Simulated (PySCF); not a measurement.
**Frequency calculation of NiS2 (charge −1)**

System: NiS2, charge −1, multiplicity 2.
Method: UKS-based PBE0, Ni def2-SVPD, S def2-SVPD; non-relativistic Hamiltonian; density fitting (PySCF 2.14.0).

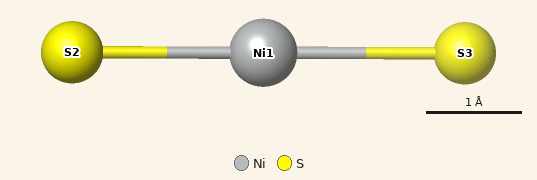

Figure 1. The structure as given in the input (ball-and-stick view, seen on its broad side; atoms are numbered from 1 in the order of the input). Sticks mark near contacts. Bond lengths as drawn: Ni–S 2.03 to 2.14 Å.

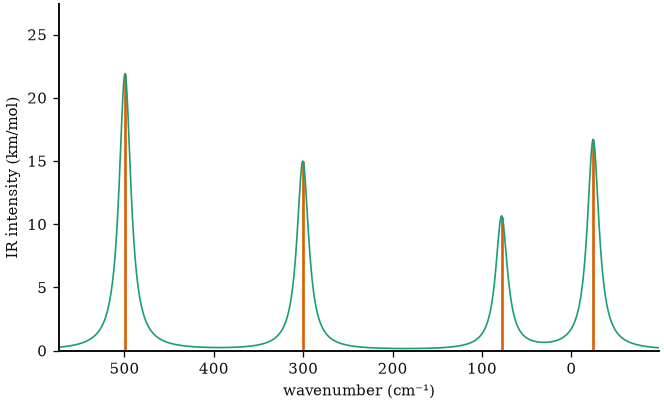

Figure 2. Harmonic infrared spectrum, unscaled: sticks (degenerate modes added up, dark ones marked on the axis) with a Lorentzian envelope of 16 cm⁻¹ full width, scaled to the tallest stick; imaginary modes are drawn at negative wavenumbers. 4 modes from 24i to 499 cm⁻¹, 1 imaginary beyond 8i (24i cm⁻¹): not a clean minimum; so soft a mode can be a shallow saddle, an incomplete relaxation or noise of the force constants. The strongest line is at 499 cm⁻¹ (22 km/mol). All modes, in cm⁻¹ (km/mol): 24i (16.7), 78 (10.6), 300 (15.0), 499 (22). The two bends of a linear molecule should be equal; they aren't, because the electronic state found breaks the axial symmetry.

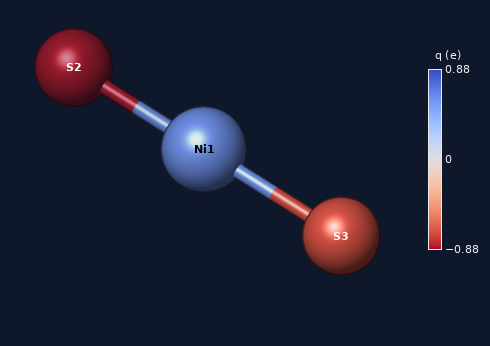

Figure 3. Mulliken charges, as the colour of each atom (ball-and-stick view, seen at an oblique angle; atoms are numbered from 1 in the order of the input). By element: Ni +0.55 and S −0.84 to −0.71 e.

These pictures come from the run below.

### Input
```python
from pyscf import gto, scf, dft
mol = gto.M(atom='''
Ni     0.000000     0.000000     0.029019
S      0.000000    -0.000000     2.057682
S     -0.000000     0.000000    -2.110267''',
    basis={'Ni': 'def2-SVPD', 'S': 'def2-SVPD'},
    charge=-1, spin=1)
mf = dft.UKS(mol, xc='PBE0')
mf.grids.atom_grid = (75, 302)
aux = {'Ni': 'def2-universal-JKFIT', 'S': 'def2-universal-JKFIT'}
mf = mf.density_fit(auxbasis=aux)
mf.conv_tol = 1e-09
mf.diis_space = 10
mf.max_cycle = 60
mf.verbose = 4
mf.kernel()
```

The script is an equivalent of the set-up of the self-consistent field. The run itself was carried out by a driver, which started from the orbitals of the step before it where there was one and computed the further properties.

Launch command:
```bash
OMP_NUM_THREADS=2 python axn.py task.json out
```

### Log
```
init E= -2303.8401111335
  alpha nocc = 31  HOMO = -0.0701356979135108  LUMO = 0.0659611044646589
  beta  nocc = 30  HOMO = -0.0806901838397174  LUMO = 0.0594993547467961
  HOMO = -0.0701356979135  LUMO = 0.0594993547468  gap/eV = 3.52755
cycle= 1 E= -2303.8401111305  delta_E= 3e-09  |g|= 8.89e-05  |ddm|= 7.62e-05
  alpha nocc = 31  HOMO = -0.0701408742454271  LUMO = 0.0659931246394008
  beta  nocc = 30  HOMO = -0.0806914049017688  LUMO = 0.0595323083847621
  HOMO = -0.0701408742454  LUMO = 0.0595323083848  gap/eV = 3.52859
cycle= 2 E= -2303.84011105872  delta_E= 7.18e-08  |g|= 0.000449  |ddm|= 0.000348
  alpha nocc = 31  HOMO = -0.0701386147776423  LUMO = 0.0659645047022117
  beta  nocc = 30  HOMO = -0.0806927653118468  LUMO = 0.0595024973736482
  HOMO = -0.0701386147776  LUMO = 0.0595024973736  gap/eV = 3.52771
cycle= 3 E= -2303.84011113341  delta_E= -7.47e-08  |g|= 1.71e-05  |ddm|= 0.000279
  alpha nocc = 31  HOMO = -0.0701371312328948  LUMO = 0.0659657837780125
  beta  nocc = 30  HOMO = -0.08069112782281  LUMO = 0.0595039689399348
  HOMO = -0.0701371312329  LUMO = 0.0595039689399  gap/eV = 3.52771
cycle= 4 E= -2303.84011113366  delta_E= -2.49e-10  |g|= 6.91e-07  |ddm|= 2.45e-05
  alpha nocc = 31  HOMO = -0.0701371436154581  LUMO = 0.0659657838934278
  beta  nocc = 30  HOMO = -0.0806911555173278  LUMO = 0.0595039266414252
  HOMO = -0.0701371436155  LUMO = 0.0595039266414  gap/eV = 3.52771
cycle= 5 E= -2303.84011113367  delta_E= -6.37e-12  |g|= 7.38e-07  |ddm|= 1.65e-06
  alpha nocc = 31  HOMO = -0.0701372154157824  LUMO = 0.0659655387146936
  beta  nocc = 30  HOMO = -0.0806912933369626  LUMO = 0.059503613608749
  HOMO = -0.0701372154158  LUMO = 0.0595036136087  gap/eV = 3.52771
Extra cycle  E= -2303.84011113367  delta_E= 9.09e-13  |g|= 2.03e-06  |ddm|= 2.88e-06
converged SCF energy = -2303.84011113367  <S^2> = 1.4408808  2S+1 = 2.6006775
```

### Key numbers

| quantity | value |
| --- | --- |
| outcome | converged |
| total energy | −2303.840111 hartree |
| ⟨S²⟩ | 1.441 |
| zero-point energy | 0.002000 hartree |
| wavenumbers, lowest and highest | 24i and 499 cm⁻¹ |
| hardware | 2 threads of Arm Neoverse V2, 24 GiB of memory available, shared host |
| wall time | 52 s (CPU time 96 s) |
| peak memory | 0.85 GiB |

### Remarks

Checks after the run noted: the SCF density has lower symmetry than the nuclear frame; a mode under 25 cm-1 is near the numerical noise; spin contamination. ⟨S²⟩ is 1.44 against 0.75 for a pure state: the solution is spin-contaminated.
